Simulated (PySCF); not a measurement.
# NMR shielding calculation of C$_{4}$H$_{6}$ClFO$_{2}$

- system: C$_{4}$H$_{6}$ClFO$_{2}$
- method: GIAO LDA/STO-3G NMR shielding, non-relativistic, gas phase (PySCF 2.14.0)

The geometry comes from this level: GFN2-xTB. It belongs to a series of runs on one base structure; here: LDA/STO-3G; level_shift 0.2; guess vsap. Figures and captions count atoms from 1; the log counts them from 0 in places.

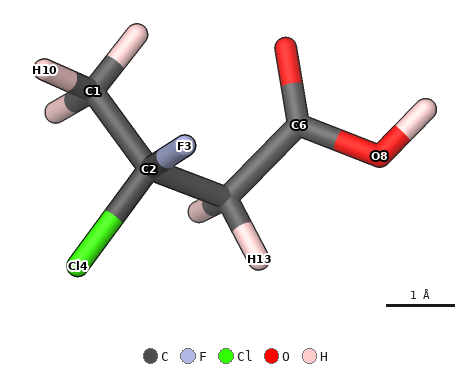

The structure (stick view, seen at a tilt; atoms are numbered from 1 in the order of the input).

Input file:
```
{"job": {"kind": "nmr", "xc": "LDA", "basis": "STO-3G", "pop": false, "scf": {"level_shift": 0.2, "guess": "vsap"}}, "charge": 0, "multiplicity": 1}
C     -1.475781     0.954789     0.540488
C     -0.923383    -0.449645     0.442990
F     -0.688806    -0.938989     1.700740
Cl    -2.164354    -1.538779    -0.285515
C      0.361287    -0.577734    -0.376759
C      1.522444     0.123807     0.307778
O      1.549611     1.278964     0.630304
O      2.537967    -0.712648     0.502246
H     -1.805412     1.292758    -0.437062
H     -2.316980     0.970335     1.229166
H     -0.696179     1.618738     0.908938
H      0.198668    -0.123410    -1.354471
H      0.622416    -1.629334    -0.499348
H      3.277824    -0.269325     0.948364
```

The first line tells a small driver script what to run in PySCF; the rest is the geometry in Å.

Launched with:
```bash
OMP_NUM_THREADS=1 python <driver script> task.json out
```

What the program printed:
```
final grid: 122832 points
cycle   1  E = -850.9211590120  dE = -4.650e-01  |g| = 1.174e+00  |ddm| = 3.895e+00
cycle   2  E = -850.7781373840  dE =  1.430e-01  |g| = 1.511e+00  |ddm| = 3.249e+00
cycle   3  E = -851.3287338702  dE = -5.506e-01  |g| = 3.975e-01  |ddm| = 1.422e+00
cycle   4  E = -851.3764101706  dE = -4.768e-02  |g| = 1.127e-01  |ddm| = 4.761e-01
cycle   5  E = -851.3800601310  dE = -3.650e-03  |g| = 3.751e-02  |ddm| = 1.505e-01
cycle   6  E = -851.3804607220  dE = -4.006e-04  |g| = 8.461e-03  |ddm| = 3.792e-02
cycle   7  E = -851.3804837612  dE = -2.304e-05  |g| = 2.288e-03  |ddm| = 1.159e-02
cycle   8  E = -851.3804854554  dE = -1.694e-06  |g| = 5.043e-04  |ddm| = 3.122e-03
cycle   9  E = -851.3804855725  dE = -1.171e-07  |g| = 8.868e-05  |ddm| = 1.035e-03
cycle  10  E = -851.3804855812  dE = -8.762e-09  |g| = 4.266e-05  |ddm| = 3.243e-04
cycle  11  E = -851.3804855831  dE = -1.804e-09  |g| = 2.046e-05  |ddm| = 1.514e-04
cycle  12  E = -851.3804855835  dE = -4.052e-10  |g| = 8.307e-06  |ddm| = 6.951e-05
level shift removed, Fock matrix diagonalised once more
converged SCF energy = -851.3804855835

GIAO shielding tensors (ppm)
atom      isotropic    diamagn.    paramagn.     s11        s22        s33       span
  0 C      210.724     246.193     -35.469    200.911    201.976    229.286     28.375
  1 C      134.644     248.843    -114.199     95.084    143.164    165.683     70.599
  2 F      338.096     453.193    -115.097    244.163    324.781    445.346    201.182
  3 Cl     880.260    1127.165    -246.904    761.173    796.267   1083.340    322.167
  4 C      198.673     247.000     -48.327    182.185    197.659    216.176     33.991
  5 C      125.711     259.036    -133.325     48.810    147.559    180.763    131.953
  6 O      -24.205     385.050    -409.255   -357.179   -120.778    405.342    762.521
  7 O      198.637     376.551    -177.914     57.298    263.957    274.656    217.358
  8 H       31.174      30.281       0.893     26.433     28.861     38.227     11.794
  9 H       30.957      29.108       1.849     25.632     28.372     38.866     13.233
 10 H       30.733      30.716       0.018     23.796     29.354     39.050     15.253
 11 H       30.131      31.487      -1.355     25.525     28.498     36.370     10.845
 12 H       29.379      30.579      -1.200     22.957     29.447     35.733     12.776
 13 H       26.094      28.197      -2.103     19.599     25.127     33.555     13.956
```

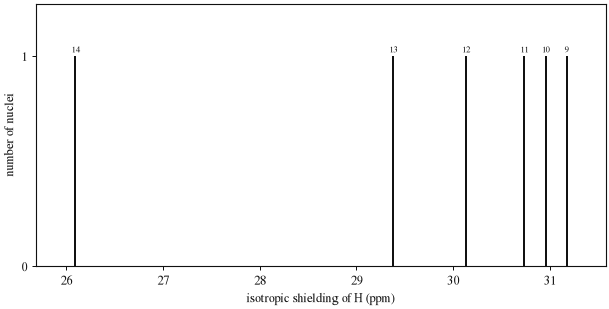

Isotropic shieldings of the hydrogen nuclei in this fixed geometry, labelled by atom number; shielding grows to the right, so chemical shift grows to the left. The least shielded is H14 (26.1 ppm), the most shielded H9 (31.2 ppm).

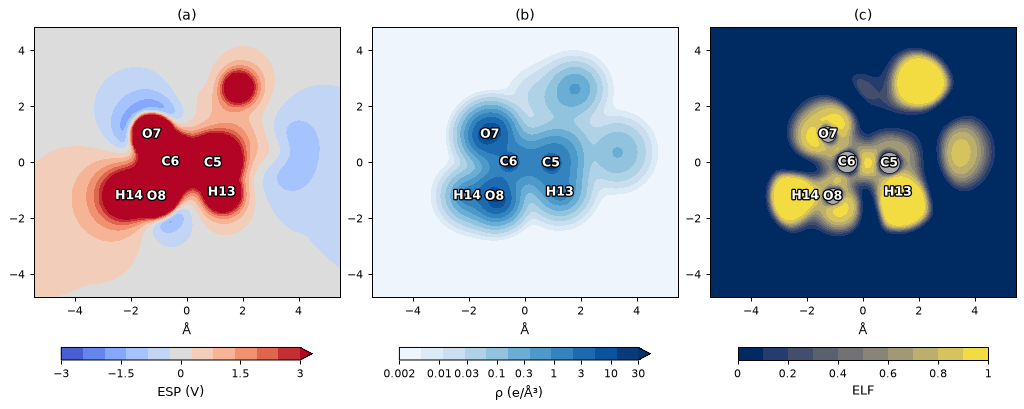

(a) molecular electrostatic potential; (b) electron density; (c) ELF on the plane of atoms C6, C5 and H13. Grey discs, where drawn, cover atomic cores. The section cuts through C, O and H sites. C–O (1.20 Å): ρ at the midpoint is about 3 e/Å³; the ELF peaks at about 0.80 between the atoms; a multiple bond by its length, whose ELF region spreads away from the axis. O–H (0.97 Å): ρ at the midpoint is about 3.3 e/Å³, with its minimum of 2.4 e/Å³ about 0.8 Å from O; the ELF climbs to about 1 towards the hydrogen, as it does in any bond to H (a covalent bond by its length). C–O (1.33 Å): ρ is about 2.4 e/Å³ halfway; the ELF peaks at about 0.80 between the atoms (a polar covalent bond). C–H (1.09 Å): ρ is about 1.9 e/Å³ halfway; the ELF climbs to about 1 towards the hydrogen (a covalent bond by its length).

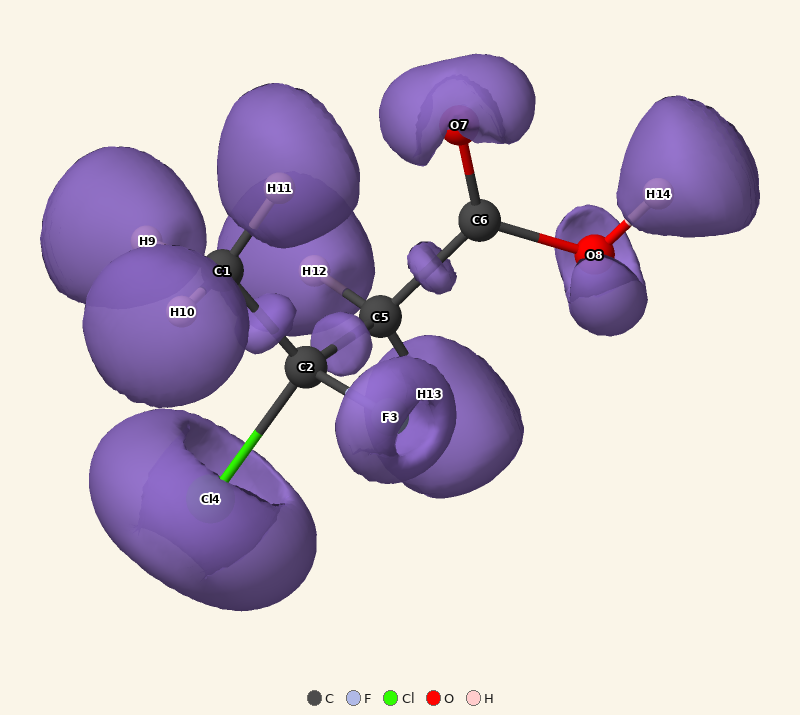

Isosurface of the electron localisation function at 0.85 (purple), seen at a tilt. Core shells and regions of very low density are left out. Along the contacts the grid gives the following. C–O (1.20 Å): the ELF peaks at about 0.80 between the atoms (a double or triple bond). C–F (1.37 Å): the ELF peaks at about 0.80 between the atoms, which marks a polar covalent bond.

Key numbers:

```json
{"quantity": "outcome", "value": "converged"}
{"quantity": "total energy", "value": "−851.380486 hartree"}
{"quantity": "HOMO", "value": "−2.90 eV"}
{"quantity": "LUMO", "value": "2.03 eV"}
{"quantity": "dipole moment", "value": "2.78 D"}
{"quantity": "isotropic shielding, C", "value": "125.7 to 210.7 ppm"}
{"quantity": "isotropic shielding, F", "value": "338.1 ppm"}
{"quantity": "isotropic shielding, Cl", "value": "880.3 ppm"}
{"quantity": "isotropic shielding, O", "value": "−24.2 to 198.6 ppm"}
{"quantity": "isotropic shielding, H", "value": "26.1 to 31.2 ppm"}
{"quantity": "hardware", "value": "1 CPU thread, shared host"}
{"quantity": "wall time", "value": "16 s"}
{"quantity": "peak memory", "value": "0.3 GiB"}
```

Remarks:

Settings chosen away from the usual ones: LDA/STO-3G; level_shift 0.2; guess vsap.

Hardware: one thread of Arm Neoverse N1. The machine was shared with other jobs.
